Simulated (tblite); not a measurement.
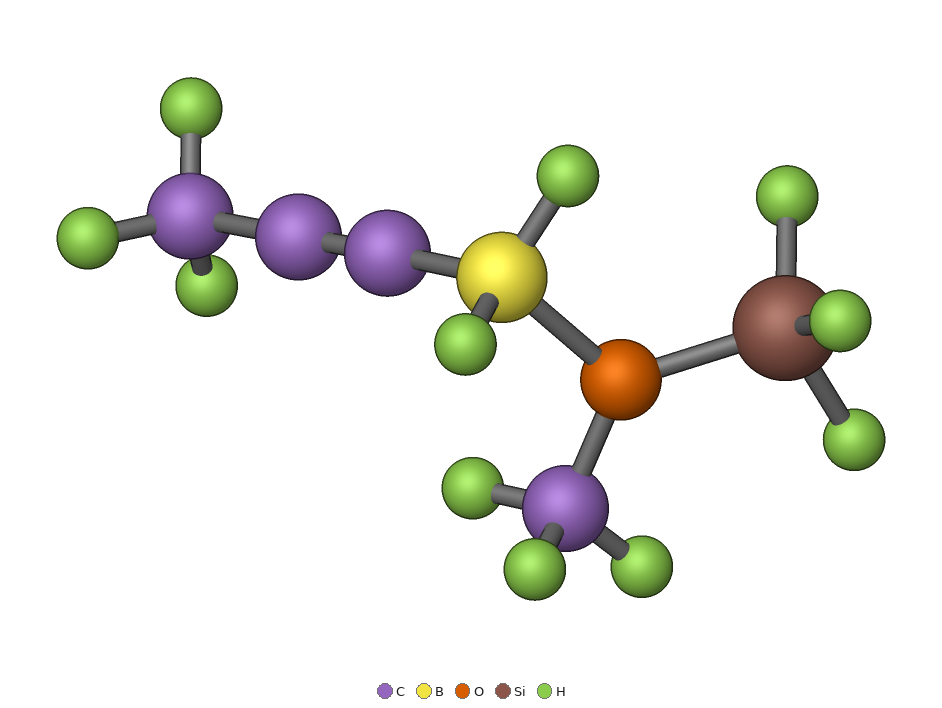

(Drawn from a calculation with tblite.)

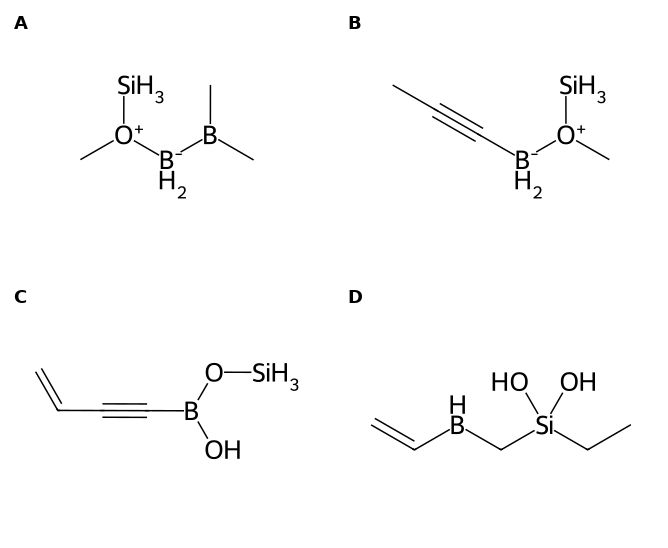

Question: Which structural formula matches the 3D model?

Answer: B, `CC#C[BH2-][O+](C)[SiH3]`.

Run times: 4 timed runs behind this (inputs of 15 to 22 atoms) needed 0.78 to 1.8 s of wall time each, on one thread of Arm Neoverse N1. The hosts were shared with other jobs, which can slow a run.
